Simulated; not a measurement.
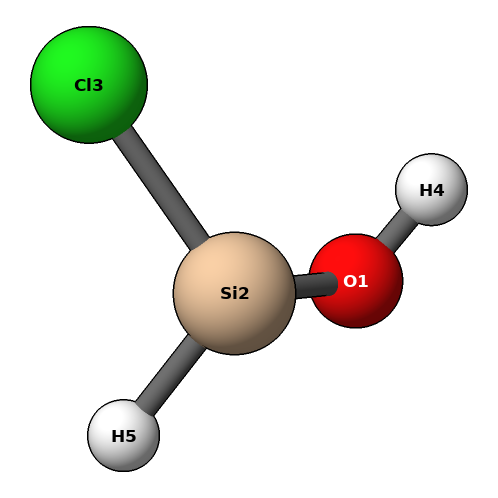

The questions are on Mulliken charges. State: neutral, doublet. Computed geometry: PBE-D4/def2-SVP optimisation. No frequency run is at hand to confirm it as a minimum. Method: UKS PBE-D4/def2-SVP.

Which atom carries the highest charge (most positive or least negative)?

Answer. Si2 (0.43 e).

And the lowest?

Answer. O1 (−0.33 e).

List the Mulliken charges.

| atom | value (e) |
| --- | --- |
| O1 | −0.33 |
| Si2 | 0.43 |
| Cl3 | −0.24 |
| H4 | 0.20 |
| H5 | −0.05 |

Mulliken values depend strongly on the basis set and can even reverse the polarity of a bond.

The run behind this (5 atoms in its input) took 15 s on 2 threads of Arm Neoverse V2. The host was shared, and the program was a development build.
